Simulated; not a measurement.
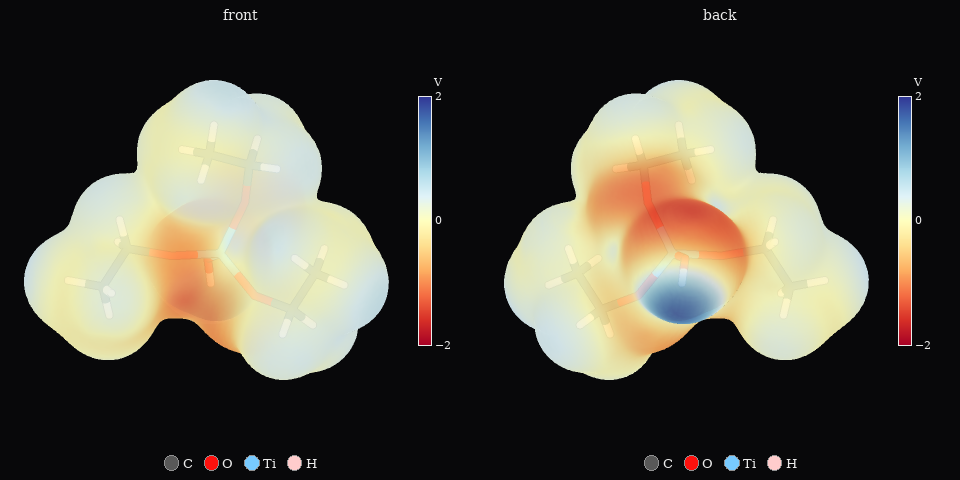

C6H16O4Ti (SMILES CC[O][Ti]([OH])([O]CC)[O]CC). The electrostatic potential painted on the density surface at 0.001 e/bohr³, seen from the front and from behind; the colour scale runs from red (negative) to blue (positive).

Geometry: PBE0-D4/def2-TZVP.

Theory: RKS PBE0-D4/def2-TZVPP.

Input

```
crystal:
  periodic: [false, false, false]
  atoms:
    - {symbol: C, position_ang: [-1.147479, -3.531676, -0.808965]}
    - {symbol: C, position_ang: [-0.671515, -2.663864, 0.334791]}
    - {symbol: O, position_ang: [-0.554793, -1.330738, -0.068074]}
    - {symbol: Ti, position_ang: [-0.988266, 0.348638, 0.377703]}
    - {symbol: O, position_ang: [-2.484399, 0.321273, 1.407851]}
    - {symbol: O, position_ang: [-1.257238, 1.283549, -1.117758]}
    - {symbol: C, position_ang: [-0.866860, 2.281396, -2.011000]}
    - {symbol: C, position_ang: [0.485244, 2.865628, -1.662956]}
    - {symbol: O, position_ang: [0.344932, 1.055861, 1.326966]}
    - {symbol: C, position_ang: [1.677238, 1.049933, 1.738698]}
    - {symbol: C, position_ang: [2.290837, -0.332032, 1.674741]}
    - {symbol: H, position_ang: [-1.215445, -4.575719, -0.492236]}
    - {symbol: H, position_ang: [-0.455313, -3.468755, -1.651081]}
    - {symbol: H, position_ang: [-2.133278, -3.209299, -1.150772]}
    - {symbol: H, position_ang: [-1.366783, -2.738274, 1.181502]}
    - {symbol: H, position_ang: [0.308968, -3.010199, 0.687612]}
    - {symbol: H, position_ang: [-3.385206, 0.524990, 1.154805]}
    - {symbol: H, position_ang: [-0.845090, 1.853475, -3.021237]}
    - {symbol: H, position_ang: [-1.629547, 3.070490, -2.010789]}
    - {symbol: H, position_ang: [0.754927, 3.649829, -2.374866]}
    - {symbol: H, position_ang: [0.472881, 3.296579, -0.659506]}
    - {symbol: H, position_ang: [1.257460, 2.093060, -1.694586]}
    - {symbol: H, position_ang: [2.245901, 1.745500, 1.107228]}
    - {symbol: H, position_ang: [1.721776, 1.436304, 2.764530]}
    - {symbol: H, position_ang: [3.334181, -0.298651, 1.998672]}
    - {symbol: H, position_ang: [2.255293, -0.725417, 0.656353]}
    - {symbol: H, position_ang: [1.749876, -1.022482, 2.325874]}
basis:
  gaussian: {orbitals: def2-TZVPP}
hamiltonian: {xc: pbe0, dispersion: d4}
output: {orbitals: {seedname: orbitals}}
```

Launched as:

```sh
dft run in.yaml --threads 11 --pin off --events-out ev --progress --plain --max-ram 120832MiB --backend cuda --devices 0, --max-vram 75GiB
```

Question: Where is the surface potential most negative and most positive?

Answer: The most negative region (about −1.4 V) lies over O5, the most positive (about +1.6 V) over H17. O5 is a likely acceptor of a hydrogen bond.

Cost: the PBE0-D4/def2-TZVPP single point behind this (27 atoms in its input) took 2.7 s (wall time) on one NVIDIA H100 GPU, with 11 threads of AMD EPYC 7R13. The host was shared with other jobs. The program was a development build.
